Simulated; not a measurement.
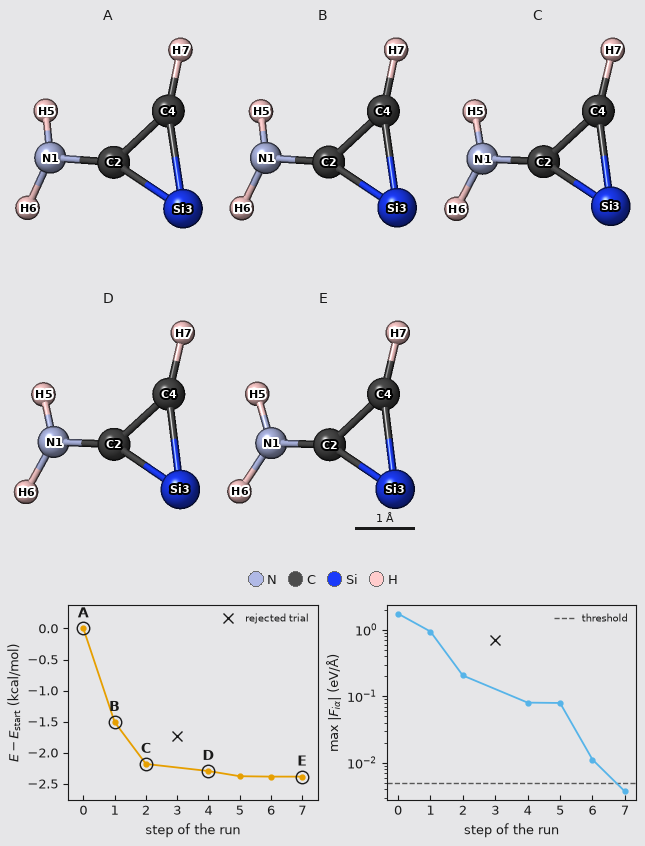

Frames of a relaxation of C$_{2}$H$_{3}$NSi, marked on the history of the run. A ball-and-stick model, seen from a free direction.

These are results of RKS PBE0-D4/def2-TZVP, not measurements.

Input
```yaml
crystal:
  periodic: [false, false, false]
  atoms:
    - {symbol: N, position_ang: [-0.455430, 1.112240, -0.113240]}
    - {symbol: C, position_ang: [0.142950, -0.015830, 0.354140]}
    - {symbol: Si, position_ang: [1.022890, -1.127250, 1.608190]}
    - {symbol: C, position_ang: [0.566320, -1.179630, -0.195250]}
    - {symbol: H, position_ang: [-0.908240, 1.076030, -1.017300]}
    - {symbol: H, position_ang: [-0.882990, 1.737820, 0.550800]}
    - {symbol: H, position_ang: [0.514500, -1.603380, -1.187330]}
basis:
  gaussian: {orbitals: def2-TZVP}
hamiltonian: {xc: pbe0, dispersion: d4}
relax: {f_tol: 0.005, max_steps: 200}
```

Launched with:
```bash
dft run in.yaml --threads 2 --pin off --events-out ev --progress --plain --max-ram 4352MiB
```

**What happens along the run?**

N1 moves most after the best rigid fit: 0.15 Å. Largest moves by element: N 0.15 Å, H 0.09 Å, Si 0.08 Å, C 0.04 Å. Some distances before and after: Si3–C4 1.861 → 1.792 Å, C2–Si3 1.893 → 1.837 Å, N1–C2 1.360 → 1.332 Å, N1–H5 1.012 → 1.007 Å. Bond angles that change, for instance: C2–N1–H5 118.3° → 121.8°, H5–N1–H6 114.9° → 117.5°, N1–C2–C4 135.3° → 137.7°. Over 6 accepted moves (7 points after the start) the energy falls by 2.39 kcal/mol. Largest force component: 1.8 eV/Å at the start, 0.0037 eV/Å at the end. The line search rejected the trial step at point 3 of the run, counted from 0. From step 0 to 1: Si3 moves most (0.04 Å), energy −1.51 kcal/mol. From step 1 to 2: Si3 moves most (0.04 Å), energy −0.67 kcal/mol. From step 2 to 4: N1 moves most (0.03 Å), energy −0.11 kcal/mol. From step 4 to 7: N1 moves most (0.07 Å), energy −0.09 kcal/mol.

The PBE0-D4/def2-TZVP relaxation behind this (7 atoms in its input) took 23 s (wall time) on 2 threads of Arm Neoverse V2. The host was shared, so the time is rough. The program was a development build.
